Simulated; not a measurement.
AlH4SO2Cl: several calculations on one system

Part 1: Relaxation

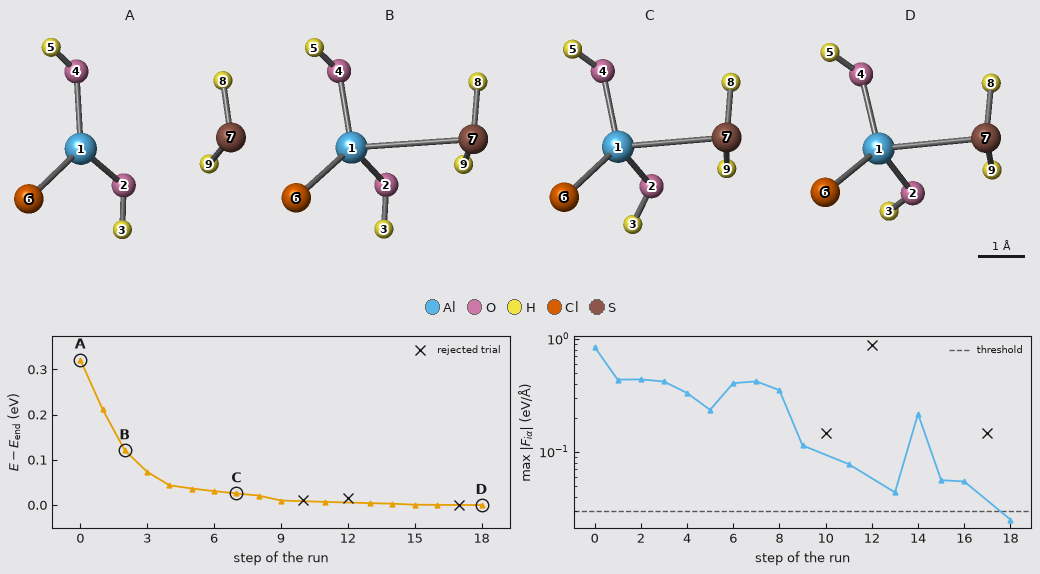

Frames of a relaxation of AlH₄SO₂Cl, marked on the history of the run. Style: ball-and-stick. Shown at a tilt.

The run was meant to prepare an end point of a later path (reaction) calculation, from a guessed geometry; whether the relaxed structure still is that end point isn't judged here.

Method: RKS PBE/def2-SVP. (no spin polarisation; force threshold 0.03 eV/Å; at most 50 steps)

What happens along the run?

Answer. The energy falls by 0.322 eV in 15 accepted moves (18 points after the start). The largest force component goes from 0.85 to 0.025 eV/Å. The line search rejected the trial steps at points 10, 12, 17 of the run, counted from 0. H3 moves most after the best rigid fit: 0.71 Å. By element the largest moves are H 0.71 Å, S 0.55 Å, Cl 0.48 Å, Al 0.43 Å, O 0.32 Å. Among the contacts that change: Al1–S7 3.450 → 2.535 Å, Al1–Cl6 2.111 → 2.135 Å, Al1–O4 1.710 → 1.728 Å, Al1–O2 1.759 → 1.748 Å. New bonds form, among them: Al1–S7 (3.45 → 2.53 Å). Bond angles that change, for instance: O4–Al1–Cl6 123.8° → 118.4°, Al1–O2–H3 117.9° → 121.7°, O2–Al1–Cl6 121.3° → 118.9°. Among other motions, groups turn about Al1–O2 by about 80°. Cost: 44 s on 2 threads of Arm Neoverse V1, on a shared host, peak memory 0.15 GiB. From step 0 to 2: S7 moves most (0.39 Å), energy −0.201 eV. From step 2 to 7: H3 moves most (0.34 Å), energy −0.095 eV. From step 7 to 18: H3 moves most (0.41 Å), energy −0.026 eV.

Limits of the set-up: the start holds two separate molecules, 2.2 Å apart at their closest, whose relative position is a soft coordinate and is computed without a dispersion correction.

Part 2: Relaxation

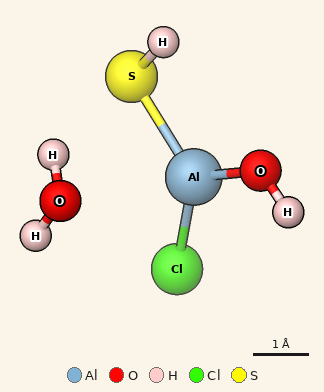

Starting structure of AlH₄SO₂Cl. A ball-and-stick model, seen face on.

The run was meant to prepare an end point of a later path (reaction) calculation, from a guessed geometry; whether the relaxed structure still is that end point isn't judged here.

All numbers below come from RKS PBE/def2-SVP.

The input:
```yaml
crystal:
  periodic: [false, false, false]
  atoms:
    - { symbol: Al, position_ang: [0.096008, 0.646193, -0.254376] }
    - { symbol: O, position_ang: [-0.245267, -0.254026, 2.546656] }
    - { symbol: H, position_ang: [-1.195309, -0.486742, 2.532898] }
    - { symbol: O, position_ang: [1.638447, 0.056555, -0.697203] }
    - { symbol: H, position_ang: [1.763626, -0.808778, -1.120391] }
    - { symbol: Cl, position_ang: [-1.726161, -0.214535, -0.900814] }
    - { symbol: S, position_ang: [-0.01798, 2.628746, 0.79426] }
    - { symbol: H, position_ang: [1.341679, 2.611262, 0.934217] }
    - { symbol: H, position_ang: [-0.271242, 0.741527, 2.565752] }
basis:
  gaussian: { orbitals: def2-SVP }
hamiltonian:
  xc: pbe
relax:
  f_tol: 0.03
  max_steps: 50
output:
  orbitals: {}
```

Launched with:
```bash
dft run input.yaml --threads 2 --pin off --max-ram 3072MiB --backend cpu --events-out ev --progress --plain --runs-dir out
```

> Where does the relaxation end?

The energy falls by 15.6 kcal/mol in 9 geometry steps. The largest force component goes from 0.76 to 0.024 eV/Å. The largest move after the best rigid fit is that of O2, 0.53 Å. By element the largest moves are O 0.53 Å, H 0.46 Å, Al 0.44 Å, Cl 0.31 Å, S 0.08 Å. Some distances before and after: Al1–O2 2.962 → 2.007 Å, Al1–H9 2.846 → 2.345 Å, Al1–Cl6 2.116 → 2.149 Å, Al1–O4 1.710 → 1.719 Å. New bonds form, among them: Al1–O2 (2.96 → 2.01 Å). Bond angles that change, for instance: H3–O2–H9 102.3° → 106.6°, O4–Al1–S7 118.1° → 114.9°, O4–Al1–Cl6 123.9° → 121.3°. Cost: 24 s on 2 threads of Arm Neoverse V1, on a shared host, peak memory 0.15 GiB.

History of the run:

```tsv
step	E − E(0), kcal/mol	largest force component, eV/Å
0	0.00	0.7596
1	-4.05	0.9088
2	-10.03	1.1713
3	-13.28	1.1428
4	-15.04	0.3852
5	-15.35	0.1975
6	-15.48	0.0798
7	-15.52	0.0476
8	-15.54	0.0417
9	-15.56	0.0236
```

Final geometry:

```xyz
9

Al    0.0557    0.5355    0.1656
O    -0.2011   -0.1610    2.0305
H    -1.1047   -0.5413    2.0839
O     1.5785   -0.0154   -0.4115
H     1.6708   -0.7675   -1.0158
Cl   -1.7857   -0.2617   -0.6048
S     0.0233    2.6696    0.8495
H     1.3847    2.7421    0.8185
H    -0.2376    0.7199    2.4851
```

After the run, drawn alike:

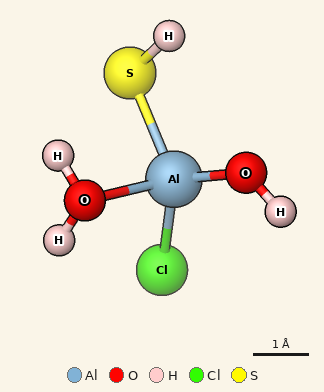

Limits of the set-up: the start holds two separate molecules, 2.6 Å apart at their closest, whose relative position is a soft coordinate and is computed without a dispersion correction.

Part 3: Path

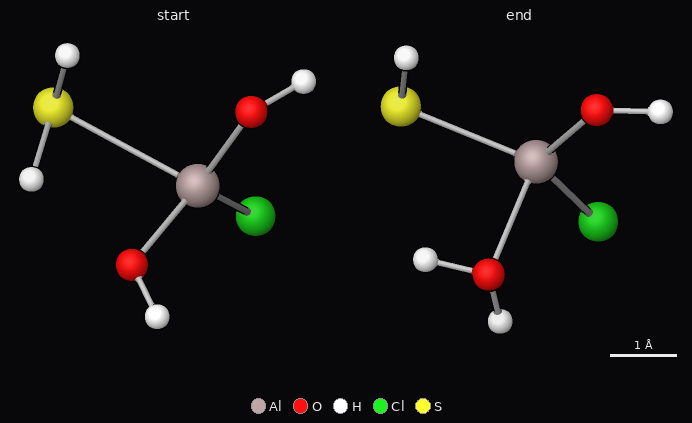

The two relaxed end points of a path for AlH4SO2Cl. The picture is a ball-and-stick view, seen face on.

The calculation used RKS PBE/def2-SVP.

Settings: 7 movable images; climbing image; force threshold 0.05 eV/Å; iteration limit 60.

Start:
```xyz
9

Al   -0.1203    0.1143    0.2816
O    -0.5706   -0.1984    1.9410
H    -0.7604   -1.0963    2.2576
O     1.5146   -0.2348   -0.1567
H     1.7467   -0.4007   -1.0837
Cl   -1.6218    0.0050   -1.2316
S     0.0386    2.5302    1.0314
H     1.3874    2.3871    1.1829
H    -0.2304    1.8137    2.1785
```

End:
```xyz
9

Al    0.1008    0.5531    0.1593
O    -0.3220   -0.1904    1.9753
H    -1.2340   -0.5525    1.9431
O     1.6553   -0.0137   -0.3074
H     1.7828   -0.7502   -0.9245
Cl   -1.6856   -0.1825   -0.7828
S     0.0527    2.6671    0.9019
H     1.4131    2.7113    0.9847
H    -0.3792    0.6780    2.4515
```

### Predict the minimum-energy path and its barrier.

The energy climbs by 1.4 kcal/mol to image 3 and then falls by 9.6 kcal/mol, so the end point sits at −8.2 kcal/mol. A hydrogen atom shifts from one atom to another. Breaking: S7–H9 (1.38 → 1.54 at the top → 2.56 Å). Forming: O2–H9 (2.05 → 1.42 at the top → 0.99 Å). The band converged in 14 iterations. The largest component of the band force went from 8.8 to 0.026 eV/Å. The climbing image converged on the top of the path. Its vibrational analysis gives one imaginary mode (467i cm⁻¹), as a transition state must have.

Energies of the converged images:

| image | path (Å) | E (kcal/mol) |
| --- | --- | --- |
| 0 | 0.00 | 0.0 |
| 1 | 0.33 | 0.2 |
| 2 | 0.65 | 0.6 |
| 3 | 0.98 | 1.4 |
| 4 | 1.31 | -2.9 |
| 5 | 1.65 | -7.1 |
| 6 | 1.98 | -8.1 |
| 7 | 2.31 | -8.2 |
| 8 | 2.64 | -8.2 |

The geometry at the top of the path:

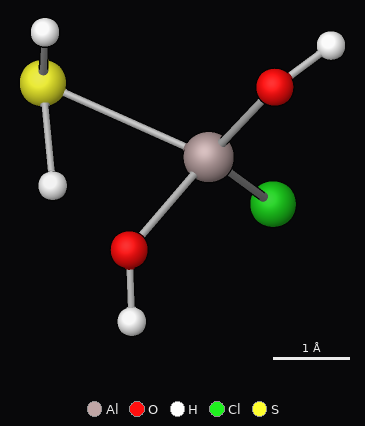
